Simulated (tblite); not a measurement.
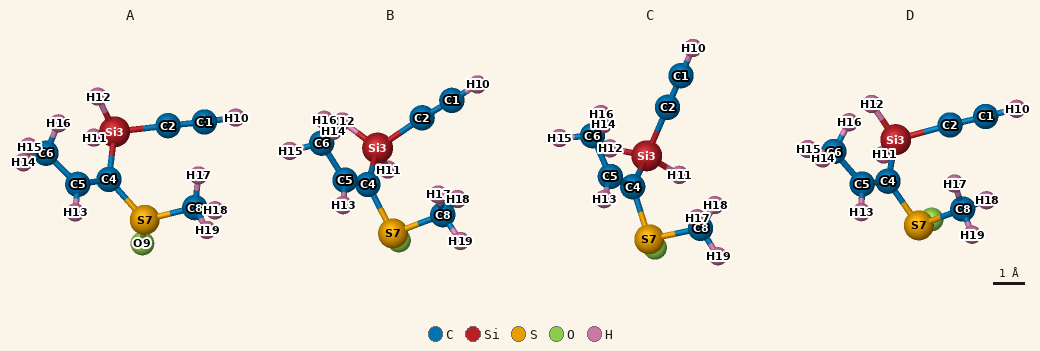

4 geometries from one relaxation of C6H10OSSi, in shuffled order. A ball-and-stick model, seen at a tilt.

The calculation used tblite 0.8.0, GFN2-xTB geometry optimisation, gas phase. 

Question: Order the frames from highest to lowest energy.

Answer: A, D, B, C. They are steps 0, 113, 150, 276, at +142.7 kJ/mol, +11.2 kJ/mol, +4.04 kJ/mol relative to the last. The atom that moves furthest after the best rigid fit is H10 (3.41 Å). Largest moves by element: H 3.41 Å, C 2.27 Å, Si 1.17 Å, S 0.83 Å, O 0.40 Å. Among the contacts that change: S7–C8 1.774 → 1.852 Å, Si3–C4 1.834 → 1.895 Å, C2–Si3 1.806 → 1.857 Å, C8–H17 1.126 → 1.084 Å. Bond angles that change, for instance: C4–S7–C8 115.3° → 94.2°, Si3–C4–C5 119.8° → 129.7°, Si3–C4–S7 122.7° → 113.7°. Groups turn about Si3–C4 by about 105°, C5–C6 by about 55°. The energy falls by 142.7 kJ/mol in 276 geometry steps. Cost: 2.7 s on 1 thread of Arm Neoverse V1, on a shared host.
